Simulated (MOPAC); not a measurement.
# C2H4BrF (SMILES CC(F)Br) at PM6-ORG

Aim: the vertical ionisation energy of C2H4BrF at PM6-ORG, from 2 runs. 

The results are computed with MOPAC 23.2.5.

8 further runs of the same task are left out: 8 set aside as unsound or not needed.

## (1) The structure to begin with

C2H4BrF has 8 atoms, charge 0, and is taken as a singlet. SMILES: `CC(F)Br`. Geometry: optimised at PM6-ORG.

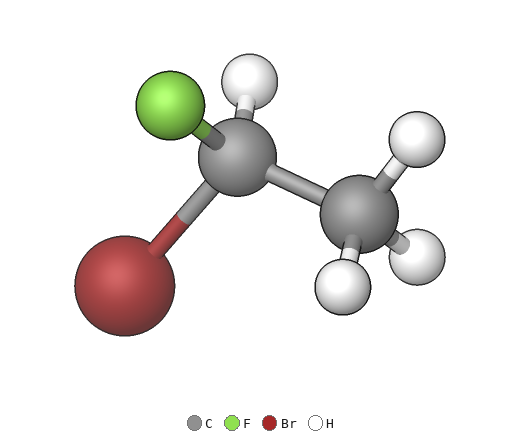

The structure, seen from a chosen angle (carbon grey, fluorine green, bromine red, hydrogen white).

## (2) The harmonic vibrations at PM6-ORG

Contents of calc.mop:

```
PM6-ORG SINGLET THERMO CHARGE=0 FORCE AUX(PRECISION=9) THREADS=1
C2H4BrF frequencies

C      0.106467 1     0.818456 1     0.069379 1
C     -0.122886 1    -0.679133 1     0.105160 1
F      0.935188 1    -1.283103 1     0.697592 1
Br    -0.249785 1    -1.467179 1    -1.702855 1
H     -0.729144 1     1.353102 1    -0.401156 1
H      0.201493 1     1.201538 1     1.095205 1
H      1.026613 1     1.100117 1    -0.461014 1
H     -1.018134 1    -1.006195 1     0.651106 1
```

On the command line:

```sh
$ mopac calc.mop
```

calc.out:

```text
MOPAC v23.2.5
PM6-ORG CALCULATION RESULTS
[...]
           Empirical Formula: C2 H4 F Br  =     8 atoms
      MOLECULAR POINT GROUP   :   C1
[...]
 DIPOLE           X         Y         Z       TOTAL
 POINT-CHG.    -1.829    -0.943     1.606     2.610
 HYBRID         0.118     0.270    -0.083     0.306
 SUM           -1.711    -0.673     1.523     2.388
          GRADIENT NORM =   0.07775
[...]
          ZERO POINT ENERGY      32.884 KCAL/MOL
[...]
 FREQUENCY           149.92         C 1 -- H 5         +33.7% (310.8%)      0.0%
[...]
 FREQUENCY           268.59         C 1 -- C 2         +25.7% (242.4%)      0.0%
[...]
 FREQUENCY          2661.30         C 1 -- H 6         +34.8% ( 60.9%)     87.5%
[...]
 FREQUENCY          2839.80         C 1 -- H 6         +59.0% ( 77.5%)     98.7%
[...]
 FREQUENCY          2845.69         C 1 -- H 5         +59.2% ( 77.7%)     98.6%
[...]
 FREQUENCY          2872.62         C 2 -- H 8         +94.6% ( 98.4%)    100.0%
[...]
   TEMP. (K)   PARTITION FUNCTION   H.O.F.    ENTHALPY  HEAT CAPACITY ENTROPY
                                   KCAL/MOL   CAL/MOLE    CAL/K/MOL  CAL/K/MOL
 298.00  VIB.     0.4447D+01                  1374.2952    10.2359     7.5772
         ROT.     0.1139D+06                   888.2803     2.9808    26.1174
         INT.     0.5064D+06                  2262.5755    13.2167    33.6946
         TRA.     0.1383D+28                  1480.4672     4.9680    40.4272
         TOT.                      -62.229    3743.0427    18.1848    74.1218
 200.00  VIB.     0.2144D+01                   556.8480     6.5099     4.3002
         ROT.     0.6261D+05                   596.1613     2.9808    24.9287
[...]
           FORCE CONSTANT IN CARTESIAN COORDINATES (Millidynes/A)
    ATOM   CHEMICAL       X               Y               Z
   NUMBER   SYMBOL  FORCE CONSTANT  FORCE CONSTANT  FORCE CONSTANT
      1       C        7.575105        7.614488        7.460503
      2       C        7.281972        8.018713        5.657469
      3       F        1.490406        6.899485        0.591636
      4      Br        0.765332        0.842880        2.265593
      5       H        1.274002        3.565609        0.389249
      6       H        1.128455        1.148665        2.886493
      7       H        1.340735        1.270380        2.643493
      8       H        1.415974        1.556724        3.033280
[...]
 * JOB ENDED NORMALLY *
[...]
```

Wall time 0.1 s (1 thread of Intel Xeon 6975P-C (Granite Rapids), shared host).

## (3) The doublet cation: the energy at PM6-ORG

Contents of job.mop:

```
PM6-ORG UHF DISP 1SCF CHARGE=1 THREADS=1 AUX(PRECISION=6)
energy of C2H4BrF

C      0.106467 +1     0.818456 +1     0.069379 +1
C     -0.122886 +1    -0.679133 +1     0.105160 +1
F      0.935188 +1    -1.283103 +1     0.697592 +1
Br    -0.249785 +1    -1.467179 +1    -1.702855 +1
H     -0.729144 +1     1.353102 +1    -0.401156 +1
H      0.201493 +1     1.201538 +1     1.095205 +1
H      1.026613 +1     1.100117 +1    -0.461014 +1
H     -1.018134 +1    -1.006195 +1     0.651106 +1
```

On the command line:

```sh
$ mopac job.mop
```

job.out (excerpt; [...] marks lines left out):

```text
MOPAC v23.2.5
PM6-ORG CALCULATION RESULTS
[...]
           Empirical Formula: C2 H4 F Br  =     8 atoms
      MOLECULAR POINT GROUP   :   C1
[...]
     SCF FIELD WAS ACHIEVED
[...]
                              SUM =        170.56542 KCAL/MOL = FINAL HEAT OF FORMATION
          TOTAL ENERGY            =       -997.09873 EV
          ELECTRONIC ENERGY       =      -2614.44897 EV
          CORE-CORE REPULSION     =       1617.35024 EV
          COSMO AREA              =        108.90 SQUARE ANGSTROMS
          COSMO VOLUME            =         95.68 CUBIC ANGSTROMS
          IONIZATION POTENTIAL    =         16.975253 EV
          ALPHA SOMO LUMO (EV)    =        -17.845 -6.690
          BETA  SOMO LUMO (EV)    =        -16.975 -9.824
          NO. OF ALPHA ELECTRONS  =         13
          NO. OF BETA  ELECTRONS  =         12
          MOLECULAR WEIGHT        =        126.9560         POINT GROUP:  C1
[...]
              NET ATOMIC CHARGES AND DIPOLE CONTRIBUTIONS
  ATOM NO.   TYPE          CHARGE      No. of ELECS.   s-Pop       p-Pop       d-Pop
    1          C          -0.206727        4.2067     0.98983     3.21690
    2          C           0.208415        3.7916     1.10649     2.68509
    3          F          -0.150864        7.1509     1.98077     5.17009
    4         Br           0.673885        6.3261     1.98468     4.33609     0.00535
    5          H           0.108987        0.8910     0.89101
    6          H           0.138506        0.8615     0.86149
    7          H           0.108318        0.8917     0.89168
    8          H           0.119480        0.8805     0.88052
 DIPOLE           X         Y         Z       TOTAL
 POINT-CHG.    -1.903     1.384    -0.795     2.484
 HYBRID         0.216    -0.351     0.020     0.413
 SUM           -1.686     1.033    -0.775     2.124
[...]
                    (S**2)  =    0.759229
[...]
 * JOB ENDED NORMALLY *
[...]
```

It took 0.04 s on 1 thread of Intel Xeon 6975P-C (Granite Rapids), shared host.

## (4) What came out

Level: PM6-ORG.

```
                                          quantity           value
                 run 2, PM6-ORG: heat of formation  -62.2 kcal/mol
        run 2, PM6-ORG: lowest harmonic wavenumber        150 cm⁻¹
       run 2, PM6-ORG: highest harmonic wavenumber       2873 cm⁻¹
                 run 2, PM6-ORG: zero-point energy    137.6 kJ/mol
                      doublet cation: total energy    -36.64270 Eh
        doublet cation: HOMO energy (over α and β)       -16.98 eV
        doublet cation: LUMO energy (over α and β)        -9.82 eV
                 doublet cation: dispersion energy   -54.50 kJ/mol
                 doublet cation: heat of formation  170.6 kcal/mol
                              doublet cation: ⟨S²⟩           0.759
vertical ionisation energy (to the doublet cation)       10.095 eV
```

**Reading.** The vertical ionisation energy comes to 10.09 eV (233 kcal/mol). All 18 modes (run 2, PM6-ORG) are real, so the shape is a minimum at this level.
